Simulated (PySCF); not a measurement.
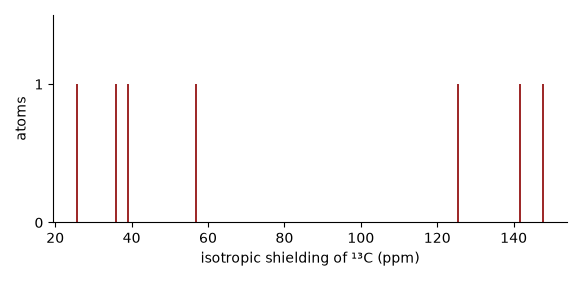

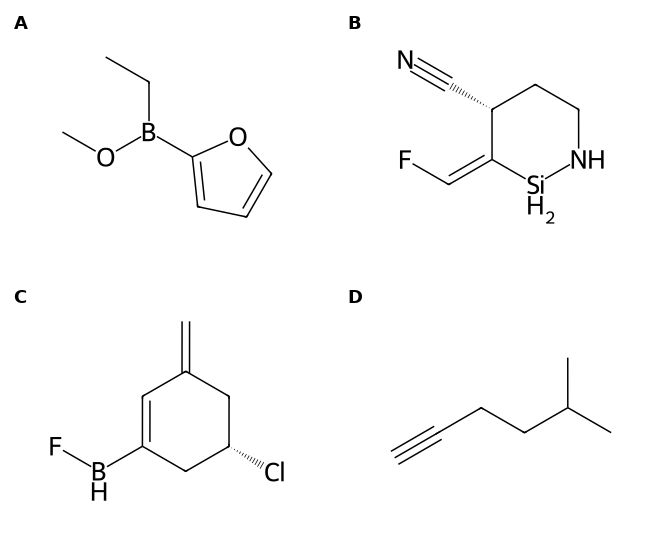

The sticks are computed shieldings of one of the molecules, for one fixed geometry (GFN2-xTB) with near-equal lines merged to their mean. Low shielding means a high chemical shift. Method: GIAO PBE0/pcSseg-1 NMR shielding, non-relativistic, gas phase (PySCF 2.14.0).

Question: Which molecule gives this pattern?

Answer: C, `C=C1C=C(BF)C[C@@H](Cl)C1`. Its 7 C atoms give lines at 25.6, 35.9, 39.1, 56.9, 125.4, 141.6, 147.8 ppm.

The geometry is semi-empirical. Around B, Si such bond lengths and angles can be off by a tenth of an ångström or more and by several degrees, and values that hang on the shape move with them.

Run times: 4 timed runs behind this (PBE0/pcSseg-1 NMR shielding; inputs of 19 to 21 atoms) took 45 s to 1.7 min of wall time each, on one thread of Arm Neoverse N1. The hosts were shared with other jobs.
